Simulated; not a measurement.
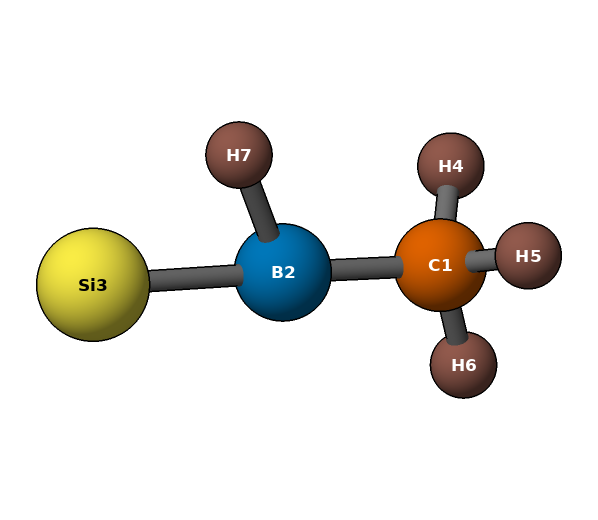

The questions are on Mulliken charges. The species is neutral and a spin doublet. Computed geometry: PBE0-D4/def2-TZVP optimisation. No frequency run is at hand to confirm it as a minimum. Level of theory: UKS PBE0-D4/def2-TZVP.

Give the Mulliken charges atom by atom.

| atom | value (e) |
| --- | --- |
| C1 | −0.39 |
| B2 | −0.05 |
| Si3 | −0.10 |
| H4 | 0.16 |
| H5 | 0.16 |
| H6 | 0.16 |
| H7 | 0.07 |

Mulliken values depend strongly on the basis set and can even reverse the polarity of a bond.

A run of the PBE0-D4/def2-TZVP calculation behind this (7 atoms in its input) took 16 s (wall time) on 2 threads of Arm Neoverse V2. The host was shared, and the program was a development build.
